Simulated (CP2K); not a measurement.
# 3-ethynylthiophene: bond lengths and angles

3-ethynylthiophene (C₆H₄S), its geometry optimised with PBE in CP2K. Hydrogen atoms carry no label.

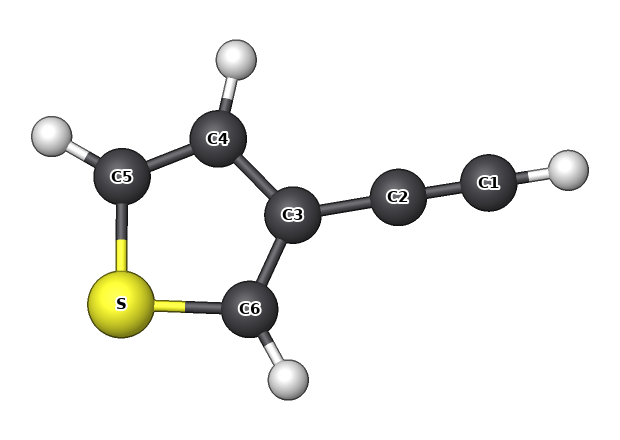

All atoms other than hydrogen lie in one plane, to within 0.01 Å. Among the bonds without hydrogen the shortest is a C–C bond with 1.215 Å, the longest a C–S bond with 1.720 Å.

```
 bond  length (Å)
C1–C2       1.215
C2–C3       1.420
C3–C4       1.436
C3–C6       1.390
C4–C5       1.372
 C5–S       1.720
 S–C6       1.710
```

| angle | degrees |
| --- | --- |
| C1–C2–C3 | 179.6 |
| C2–C3–C4 | 124.7 |
| C2–C3–C6 | 123.6 |
| C4–C3–C6 | 111.7 |
| C3–C4–C5 | 112.5 |
| C4–C5–S | 111.7 |
| C5–S–C6 | 92.4 |
| C3–C6–S | 111.7 |

Measured cost: 2.3 min on 2 threads of Arm Neoverse V1, shared host (CP2K, relaxation, PBE, C6H4S, 11 atoms, basis TZV2P-MOLOPT).
